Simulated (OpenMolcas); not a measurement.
Single-point calculation, with input and output: BBr₃ (part 1 of 3)

- system: BBr₃, SMILES BrB(Br)Br
- method: CASSCF/ANO-R1, sfX2C (OpenMolcas 26.06)

The geometry comes from this level: PBE0-D4/def2-TZVP.

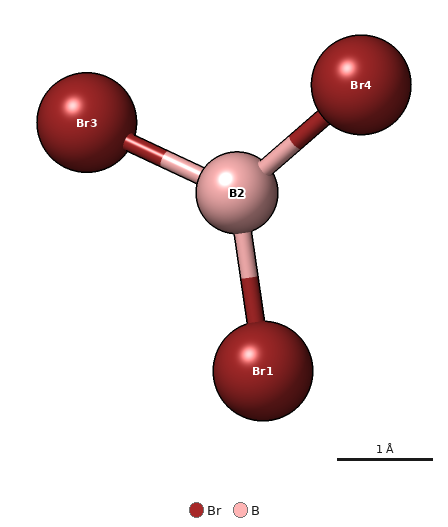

The input geometry (ball-and-stick view, seen at an oblique angle; atoms are numbered from 1 in the order of the input). Bond lengths as drawn: B–Br 1.90 Å.

Input file
```
* BBr3 CASSCF

&GATEWAY
 Coord = input.xyz
 Basis = ANO-R0
 Group = NoSym

&SEWARD

&RASSCF
 FileOrb = $CurrDir/step1.LocOrb
 Alter = 2
 1 49 55
 1 56 58
 Spin = 1
 Nactel = 2 0 0
 Inactive = 54
 Ras2 = 2
 OrbListing = Nothing
>>> COPY $Project.RunFile RUNFIL1
>>> COPY $Project.RasOrb INPORB

&GATEWAY
 Coord = input.xyz
 Basis = ANO-R1
 Group = NoSym
 RICD

&SEWARD
>>> COPY $Project.RunFile RUNFIL2

&EXPBAS

&RASSCF
 FileOrb = $Project.ExpOrb
 Spin = 1
 Nactel = 2 0 0
 Inactive = 54
 Ras2 = 2
 OrbListing = Nothing
 OrbAppear = Compact
```

File input.xyz
```
4

Br    -1.541210    -0.941020     0.579090
B      0.000010     0.000000     0.000000
Br     1.704030    -0.448850     0.700740
Br    -0.162830     1.389870    -1.279830
```

Machine: 1 thread of Intel Xeon @ 2.50GHz (Skylake/Cascade Lake), 160 GiB of memory available, shared host.

Launch command:
```bash
export MOLCAS_MEM=1860
pymolcas step2.inp > step2.log
```

Log
```
--- Start Module: gateway ---

                                              &GATEWAY

                       available to each process: 1.9 GB of memory, 1 thread

++    Symmetry information:
      ---------------------

                    Character Table for C1

                             E
                    a        1  x, y, xy, Rz, z, xz, Ry, yz, Rx, I
--

++    Basis set information:
      ----------------------

      Basis set label: BR.ANO-R...4S3P1D.

      Electronic valence basis set:
      ------------------
      Associated Effective Charge  35.000000 au
      Associated Actual Charge     35.000000 au
      Nuclear Model: Finite nucleus - Gaussian distribution
        Gaussian exponent, Xi/bohr**(-2):  2.43055E+08

      Shell  nPrim  nBasis  Cartesian Spherical Contaminant
         s      21       4        X
         p      15       3        X
         d       9       1                 X

      Basis set label: B.ANO-R...2S1P.

      Electronic valence basis set:
      ------------------
      Associated Effective Charge   5.000000 au
      Associated Actual Charge      5.000000 au
      Nuclear Model: Finite nucleus - Gaussian distribution
        Gaussian exponent, Xi/bohr**(-2):  7.11787E+08

      Shell  nPrim  nBasis  Cartesian Spherical Contaminant
         s      12       2        X
         p       7       1        X

      Basis set label: BR.ANO-R...4S3P1D.

      Electronic valence basis set:
      ------------------
      Associated Effective Charge  35.000000 au
      Associated Actual Charge     35.000000 au
      Nuclear Model: Finite nucleus - Gaussian distribution
        Gaussian exponent, Xi/bohr**(-2):  2.43055E+08

      Shell  nPrim  nBasis  Cartesian Spherical Contaminant
         s      21       4        X
         p      15       3        X
         d       9       1                 X
--

++    Molecular structure info:
      -------------------------

                    ************************************************
                    **** Cartesian Coordinates / bohr, angstrom ****
                    ************************************************

     Center  Label                x              y              z                     x              y              z
        1      BR1             -2.912465      -1.778270       1.094322             -1.541210      -0.941020       0.579090
        2      B2               0.000019       0.000000       0.000000              0.000010       0.000000       0.000000
        3      BR3              3.220150      -0.848204       1.324207              1.704030      -0.448850       0.700740
        4      BR4             -0.307704       2.626474      -2.418528             -0.162830       1.389870      -1.279830

                    ***************************************
                    *    InterNuclear Distances / bohr    *
                    ***************************************

               1 BR1           2 B2            3 BR3           4 BR4
    1 BR1      0.000000
    2 B2       3.583622        0.000000
    3 BR3      6.206999        3.583604        0.000000
    4 BR4      6.206985        3.583620        6.207028        0.000000

                    *******************************************
                    *    InterNuclear Distances / angstrom    *
                    *******************************************

               1 BR1           2 B2            3 BR3           4 BR4
    1 BR1      0.000000
    2 B2       1.896371        0.000000
    3 BR3      3.284602        1.896362        0.000000
    4 BR4      3.284595        1.896370        3.284618        0.000000
--

            Nuclear Potential Energy            738.57318269 au

--- Stop Module: gateway /rc=_RC_ALL_IS_WELL_ ---

--- Start Module: seward ---

                                              &SEWARD

                       available to each process: 1.9 GB of memory, 1 thread

               SEWARD will generate:
                  Multipole Moment integrals up to order  2
                  Kinetic Energy integrals
                  Nuclear Attraction integrals (finite nuclei - Gaussian type)
                  One-Electron Hamiltonian integrals
                  Velocity integrals
                  Relativistic X2C integrals
                  Orbital angular momentum around ( -0.0000   0.0000   0.0000 )
                  Velocity quadrupole around ( -0.0000   0.0000   0.0000 )
                  Atomic mean-field integrals
                  Two-Electron Repulsion integrals

                   Integrals are discarded if absolute value <: 1.00E-14
                   Integral cutoff threshold is set to       <: 1.00E-16

            Nuclear Potential Energy            738.57318269 au

      Basis set specifications :
      Symmetry species         a
      Basis functions           59

--- Stop Module: seward /rc=_RC_ALL_IS_WELL_ ---
--- Module seward spent 13 seconds ---

--- Start Module: rasscf ---

                                              &RASSCF

                       available to each process: 1.9 GB of memory, 1 thread

      Header of the ONEINT file:
      --------------------------

      OrdInt status: non-squared

      Cartesian coordinates in angstrom:
      -----------------------------------------------------
      No.  Label        X            Y            Z
      -----------------------------------------------------
       1   BR1       -1.54121000  -0.94102000   0.57909000
       2   B2         0.00001000   0.00000000   0.00000000
       3   BR3        1.70403000  -0.44885000   0.70074000
       4   BR4       -0.16283000   1.38987000  -1.27983000
      -----------------------------------------------------
      Nuclear repulsion energy =  738.57318269

++    Wave function specifications:
      -----------------------------

      Number of closed shell electrons         108
      Number of electrons in active shells       2
      Max number of holes in RAS1 space          0
      Max nr of electrons in RAS3 space          0
      Number of inactive orbitals               54
      Number of active orbitals                  2
      Number of secondary orbitals               3
      Spin quantum number                      0.0
      State symmetry                             1
--

++    Orbital specifications:
      -----------------------

      Symmetry species                           1
                                                 a
      Frozen orbitals                            0
      Inactive orbitals                         54
      Active orbitals                            2
      RAS1 orbitals                              0
      RAS2 orbitals                              2
      RAS3 orbitals                              0
      Secondary orbitals                         3
      Deleted orbitals                           0
      Number of basis functions                 59
--

++    CI expansion specifications:
      ----------------------------

      Number of CSFs                             3
      Number of spin combinations                3
      Number of determinants                     4
      Number of root(s) required                 1
      Root chosen for geometry opt.              1
      CI root used                               1

      highest root included in the CI            1
      max. size of the explicit Hamiltonian      3
--

++    Optimization specifications:
      ----------------------------

      RASSCF algorithm: Conventional
      Maximum number of macro iterations       200
      Maximum number of SX iterations          100
      Threshold for RASSCF energy            1.000E-08
      Threshold for max MO rotation          1.000E-01
      Threshold for max BLB element          1.000E-04
      Level shift parameter                  5.000E-01
      Make Quasi-Newton update
--

      The MO-coefficients are taken from the file:
      step1.LocOrb
      Title:Localised orbitals

      Total molecular charge    0.00

      Molecular orbitals exchanged:
        In symmetry  1 :  49  55
        In symmetry  1 :  56  58

      ************************************************************************************************************************
      *                                            Wave function control section                                             *
      ************************************************************************************************************************

                                         RASSCF iterations: Energy and convergence statistics
                                         ----------------------------------------------------

          iter iter root      energy       change     param      element    value   shift minimum  type update hh:mm:ss
 Nr of preliminary CI iterations:   1
      Total energies have been shifted. Add                -7000.00 au
        1   1    8    1  -838.18191052    0.00E+00   1.52E-01*  46  55 1 -3.61E-03*  0.00   0.00    SX    NO    0:00:00
        2   1    7    1  -838.18331687   -1.41E-03*  7.64E-02   46  56 1  4.51E-03*  0.00   0.00    SX    NO    0:00:00
        3   1    7    1  -838.18365876   -3.42E-04*  3.88E-02   46  56 1  3.49E-03*  0.00   0.00    SX    NO    0:00:00
        4   1    7    1  -838.18375483   -9.61E-05*  1.99E-02   46  56 1  2.13E-03*  0.00   0.00    SX    NO    0:00:00
        5   1    6    1  -838.18378212   -2.73E-05*  1.72E-02   46  56 1  1.16E-03*  0.00   1.90    LS   YES    0:00:00
        6   1    6    1  -838.18379236   -1.02E-05*  4.73E-03   46  56 1  2.85E-04*  0.00   1.25    QN   YES    0:00:00
        7   1    6    1  -838.18379340   -1.04E-06*  1.11E-03   54  58 1 -1.47E-04*  0.00   1.16    QN   YES    0:00:00
        8   1    5    1  -838.18379357   -1.66E-07*  4.17E-04   54  58 1 -4.44E-05   0.00   1.17    QN   YES    0:00:00
        9   1    4    1  -838.18379359   -2.34E-08* -1.28E-04   46  56 1 -1.19E-05   0.00   1.11    QN   YES    0:00:00
       10   1    3    1  -838.18379359   -9.31E-10  -2.29E-05   54  58 1 -2.59E-06   0.00   1.09    QN   YES    0:00:00
      Convergence after 10 iterations
       11   1    3    1  -838.18379359   -8.09E-11  -2.29E-05   54  58 1 -8.60E-07   0.00   1.09    QN   YES    0:00:00

      ************************************************************************************************************************
                                                      Wave function printout:
                       occupation of active orbitals, and spin coupling of open shells (u,d: Spin up or down)
      ************************************************************************************************************************

      Note: transformation to natural orbitals
      has been made, which may change the order of the CSFs.

      printout of CI-coefficients larger than  0.05 for root  1
      energy=   -7838.183794
      conf/sym  11     Coeff  Weight
             1  20   0.99577 0.99156
             3  02  -0.09186 0.00844

      Natural orbitals and occupation numbers for root  1
      sym 1:   1.983125   0.016875

      ************************************************************************************************************************
      *                                                    Final results                                                     *
      ************************************************************************************************************************

++    Final optimization conditions:
      ------------------------------

      Average CI energy                           -7838.18379359
      RASSCF energy for state  1                  -7838.18379359
      Super-CI energy                                -0.00000000
      RASSCF energy change                           -0.00000000
      Max change in MO coefficients               2.176E-05
      Max non-diagonal density matrix element    -2.286E-05
      Maximum BLB matrix element                 -8.595E-07
      (orbital pair  54,  58 in symmetry   1)
      Norm of electronic gradient            1.710E-06
--

      Final state energy(ies):
      ------------------------

::    RASSCF root number  1 Total energy:  -7838.18379359
      Von Neumann Entropy (Root   1) =  0.07025

      Mulliken population analysis for root number:  1
      -----------------------------------------------

++    Molecular charges:
      ------------------

      Mulliken charges per centre
      ---------------------------

                BR1     B2      BR3     BR4
      Total   34.9531  5.1197 34.9636 34.9636

      N-E      0.0469 -0.1197  0.0364  0.0364

      Total electronic charge=  110.000000

      Total            charge=   -0.000000
--

      Expectation values of various properties for root number:  1
      -----------------------------------------------------------

++    Molecular properties:
      ---------------------

      Charge (e):
                      =   -0.0000
      Dipole Moment (debye):
      Origin of the operator (angstrom)=   -0.0000    0.0000    0.0000
                   X= -9.5593E-02               Y= -5.8404E-02               Z=  3.5950E-02           Total=  1.1765E-01
      Quadrupole Moment (debye*angstrom):
      Origin of the operator (angstrom)=   -0.0000    0.0000    0.0000
                  XX= -6.0107E+01              XY= -7.6159E-03              XZ= -2.2018E-01              YY= -5.9585E+01
                  YZ=  7.0252E-01              ZZ= -5.9474E+01
      In traceless form (debye*angstrom)
                  XX= -5.7818E-01              XY= -1.1424E-02              XZ= -3.3027E-01              YY=  2.0601E-01
                  YZ=  1.0538E+00              ZZ=  3.7217E-01
--

      LoProp population analysis for root number:  1
      -----------------------------------------------

++    LoProp analysis:
      ----------------

++    Static properties:
      ------------------

      LoProp Charges per center

                   BR1      B2       BR3      BR4
      Nuclear     35.0000   5.0000  35.0000  35.0000
      Electronic -34.9013  -5.2779 -34.9104 -34.9104

      Total        0.0987  -0.2779   0.0896   0.0896
--

      Natural Bond Order analysis for root number:  1
```

Timing: the OpenMolcas run behind this (4 atoms in its input) needed 67 s of wall time on one thread of Intel Xeon Platinum 8259CL (Skylake/Cascade Lake). The machine was shared, so the time is rough.
